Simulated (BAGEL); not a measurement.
# HF/3-21G (density fitting with qzvpp-jkfit) run of C3H6Mg (MgMe(vinyl))

Aim: the energy change on altering one bond length of C3H6Mg (MgMe(vinyl)) at HF/3-21G (density fitting with qzvpp-jkfit), from 2 runs. 

The calculation is run with BAGEL 1.2.2.

5 further runs of the same task are left out: 4 that didn't finish, 1 set aside as unsound or not needed.

### Step 1. Starting point

The species is C3H6Mg (10 atoms), meant as a singlet with charge 0. SMILES: `C=[CH][Mg][CH3]`. The shape comes from GFN1-xTB, which is rough for such elements, and wasn't checked as a minimum.

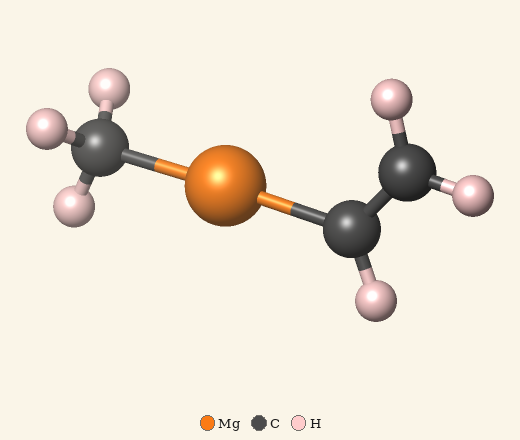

Viewed from a chosen angle; magnesium orange, carbon dark grey, hydrogen pink.

### Step 2. The energy at HF/3-21G (density fitting with qzvpp-jkfit)

calc.json reads:

```json
{ "bagel" : [

{
  "title" : "molecule",
  "basis" : "3-21g",
  "df_basis" : "qzvpp-jkfit",
  "angstrom" : "true",
  "geometry" : [
    { "atom" : "Mg", "xyz" : [      -0.044810,      -0.278040,       0.442390 ] },
    { "atom" : "C", "xyz" : [      -0.084850,      -0.308010,       2.537360 ] },
    { "atom" : "H", "xyz" : [      -0.753580,       0.454770,       2.939260 ] },
    { "atom" : "H", "xyz" : [       0.905470,      -0.148940,       2.967000 ] },
    { "atom" : "H", "xyz" : [      -0.445040,      -1.282770,       2.872580 ] },
    { "atom" : "C", "xyz" : [      -0.072390,      -0.327030,      -1.656370 ] },
    { "atom" : "C", "xyz" : [       0.192660,       0.733070,      -2.407760 ] },
    { "atom" : "H", "xyz" : [      -0.317860,      -1.246690,      -2.195850 ] },
    { "atom" : "H", "xyz" : [       0.451130,       1.707540,      -1.999490 ] },
    { "atom" : "H", "xyz" : [       0.169260,       0.696120,      -3.499120 ] }
  ]
},

{
  "title" : "hf"
},

{
  "title" : "print",
  "file" : "orbitals.molden",
  "orbitals" : "true"
}

]}
```

Run with:

```
BAGEL_NUM_THREADS=1 BAGEL calc.json > calc.out
```

Output:

```text
* using 1 threads per process

  ===============================================================
  ===============================================================

  *** Geometry ***

  { "atom" : "Mg", "xyz" : [     -0.084679,     -0.525419,      0.835996 ] },
  { "atom" : "C", "xyz" : [     -0.160343,     -0.582055,      4.794915 ] },
  { "atom" : "H", "xyz" : [     -1.424060,      0.859391,      5.554396 ] },
  { "atom" : "H", "xyz" : [      1.711090,     -0.281456,      5.606817 ] },
  { "atom" : "H", "xyz" : [     -0.841004,     -2.424084,      5.428389 ] },
  { "atom" : "C", "xyz" : [     -0.136797,     -0.617997,     -3.130086 ] },
  { "atom" : "C", "xyz" : [      0.364075,      1.385302,     -4.550007 ] },
  { "atom" : "H", "xyz" : [     -0.600668,     -2.355903,     -4.149555 ] },
  { "atom" : "H", "xyz" : [      0.852512,      3.226783,     -3.778488 ] },
  { "atom" : "H", "xyz" : [      0.319855,      1.315476,     -6.612378 ] },

  Number of auxiliary basis functions:      445

  Since a DF basis is specified, we compute 2- and 3-index integrals:
    o Being stored without compression. Storage requirement is 0.010 GB

  Number of basis functions:       52
  Number of electrons      :       36

    * METHOD: MOLECULE                             0.12

  *** RHF ***

  === Nuclear Repulsion ===
   114.4219022693

      * DIIS with orbital gradients will be used.

  === RHF iteration (3-21g) ===
      0       -314.78109139          0.02041282           0.02
      1       -314.86165765          0.00683851           0.02
      2       -314.87354400          0.00164813           0.02
      3       -314.87437428          0.00023791           0.02
      4       -314.87439749          0.00008946           0.02
      5       -314.87440215          0.00002452           0.02
      6       -314.87440247          0.00001086           0.02
      7       -314.87440254          0.00000410           0.02
      8       -314.87440255          0.00000099           0.02
      9       -314.87440255          0.00000046           0.02
     10       -314.87440255          0.00000014           0.02
     11       -314.87440255          0.00000005           0.02
     12       -314.87440255          0.00000001           0.02
     13       -314.87440255          0.00000000           0.02
    * SCF iteration converged.

    * Permanent dipole moment:
           (   -0.020783,     0.029568,    -0.080970) a.u.

    * METHOD: HF                                   0.36

    * METHOD: PRINT                                0.01

  ===============================================================
```

Wall time 0.62 s (1 thread of Arm Neoverse V2, shared host).

### Step 3. The distorted shape at the same level

input.json reads:

```json
{ "bagel": [

{
  "title": "molecule",
  "basis": "3-21g",
  "df_basis": "qzvpp-jkfit",
  "angstrom": "true",
  "geometry": [
    { "atom": "Mg", "xyz": [   -0.256859,   -1.126157,    1.043528 ] },
    { "atom": "C", "xyz": [   -0.296899,   -1.156127,    3.138498 ] },
    { "atom": "H", "xyz": [   -0.965629,   -0.393347,    3.540398 ] },
    { "atom": "H", "xyz": [    0.693421,   -0.997057,    3.568138 ] },
    { "atom": "H", "xyz": [   -0.657089,   -2.130887,    3.473718 ] },
    { "atom": "C", "xyz": [   -0.284439,   -1.175147,   -1.055232 ] },
    { "atom": "C", "xyz": [    0.192660,    0.733070,   -2.407760 ] },
    { "atom": "H", "xyz": [   -0.529909,   -2.094807,   -1.594712 ] },
    { "atom": "H", "xyz": [    0.451130,    1.707540,   -1.999490 ] },
    { "atom": "H", "xyz": [    0.169260,    0.696120,   -3.499120 ] }
  ]
},
{
  "title": "hf"
},
{
  "title": "print",
  "file": "orbitals.molden",
  "orbitals": "true"
}

]}
```

Run with:

```
BAGEL_NUM_THREADS=1 BAGEL input.json > input.out
```

Output:

```text
* using 1 threads per process

  ===============================================================
  ===============================================================

  *** Geometry ***

  { "atom" : "Mg", "xyz" : [     -0.485393,     -2.128128,      1.971982 ] },
  { "atom" : "C", "xyz" : [     -0.561058,     -2.184763,      5.930902 ] },
  { "atom" : "H", "xyz" : [     -1.824774,     -0.743318,      6.690383 ] },
  { "atom" : "H", "xyz" : [      1.310376,     -1.884165,      6.742804 ] },
  { "atom" : "H", "xyz" : [     -1.241718,     -4.026793,      6.564376 ] },
  { "atom" : "C", "xyz" : [     -0.537512,     -2.220706,     -1.994099 ] },
  { "atom" : "C", "xyz" : [      0.364075,      1.385302,     -4.550007 ] },
  { "atom" : "H", "xyz" : [     -1.001383,     -3.958612,     -3.013569 ] },
  { "atom" : "H", "xyz" : [      0.852512,      3.226783,     -3.778488 ] },
  { "atom" : "H", "xyz" : [      0.319855,      1.315476,     -6.612378 ] },

  Number of auxiliary basis functions:      445

  Since a DF basis is specified, we compute 2- and 3-index integrals:
    o Being stored without compression. Storage requirement is 0.010 GB

  Number of basis functions:       52
  Number of electrons      :       36

    * METHOD: MOLECULE                             0.12

  *** RHF ***

  === Nuclear Repulsion ===
   101.8570930014

      * DIIS with orbital gradients will be used.

  === RHF iteration (3-21g) ===
      0       -314.47243719          0.01845944           0.02
      1       -314.54465119          0.00871810           0.02
      2       -314.55538898          0.00616116           0.02
      3       -314.56449133          0.00332151           0.02
      4       -314.56876118          0.00174753           0.02
      5       -314.57219945          0.00170798           0.02
      6       -314.57425341          0.00167294           0.02
      7       -314.58279743          0.00110137           0.02
      8       -314.58648895          0.00027258           0.02
      9       -314.58634012          0.00056881           0.02
     10       -314.58628049          0.00053893           0.02
     11       -314.58663195          0.00004529           0.02
     12       -314.58663491          0.00000870           0.02
     13       -314.58663499          0.00000594           0.02
     14       -314.58663503          0.00000336           0.02
     15       -314.58663504          0.00000232           0.02
     16       -314.58663505          0.00000200           0.02
     17       -314.58663507          0.00000154           0.02
     18       -314.58663508          0.00000076           0.02
     19       -314.58663509          0.00000029           0.02
     20       -314.58663509          0.00000014           0.02
     21       -314.58663509          0.00000009           0.02
     22       -314.58663509          0.00000005           0.02
     23       -314.58663509          0.00000004           0.02
     24       -314.58663509          0.00000002           0.02
     25       -314.58663509          0.00000002           0.02
     26       -314.58663509          0.00000001           0.02
     27       -314.58663509          0.00000001           0.02
     28       -314.58663509          0.00000001           0.02
    * SCF iteration converged.

    * Permanent dipole moment:
           (   -0.200982,    -0.713901,     0.852849) a.u.

    * METHOD: HF                                   0.68

    * METHOD: PRINT                                0.01

  ===============================================================
```

Run time: 0.93 s. Hardware: 1 thread of Arm Neoverse V2, shared host.

### Step 4. Summary of results

At HF/3-21G (density fitting with qzvpp-jkfit):

| quantity | value |
| --- | --- |
| first shape: total energy | -314.87440 Eh |
| first shape: dipole moment | 0.23 D |
| first shape: HOMO energy | -9.23 eV |
| first shape: LUMO energy | 2.06 eV |
| first shape: HOMO–LUMO gap | 11.30 eV |
| distorted shape: total energy | -314.58664 Eh |
| distorted shape: dipole moment | 2.87 D |
| distorted shape: HOMO energy | -6.36 eV |
| distorted shape: LUMO energy | 1.41 eV |
| distorted shape: HOMO–LUMO gap | 7.77 eV |
| energy change with the C6–C7 bond stretched from 1.326 to 2.387 Å | 7.831 eV |

One bond (distorted shape) is far stretched, which a spin-restricted single reference describes badly; a broken-symmetry solution may lie lower. With the C6–C7 bond stretched from 1.326 to 2.387 Å the energy rises by 7.83 eV (181 kcal/mol). The first shape isn't relaxed at this level, so the change isn't measured from a minimum. A restricted reference can't describe the breaking bond well at this length.
